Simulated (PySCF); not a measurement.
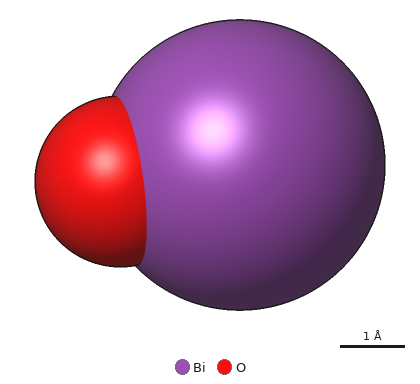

A diatomic species, drawn at its CCSD(T)/def2-SVP bond length. State: charge +1, singlet. Program: PySCF 2.14.0; Bi def2-SVP with ECP60, O def2-SVP; scalar-relativistic core potentials.

Give the equilibrium distance, the harmonic wavenumber and the dissociation energy to ground-configuration atoms with CCSD(T)/def2-SVP.

The species is BiO⁺.

```tsv
level	r_e (Å)	ω_e (cm⁻¹)	D_e (eV)
CCSD(T)/def2-SVP	1.931	744	3.83
```

The run warned: large T1 diagnostic; the curve is not smooth near the minimum.
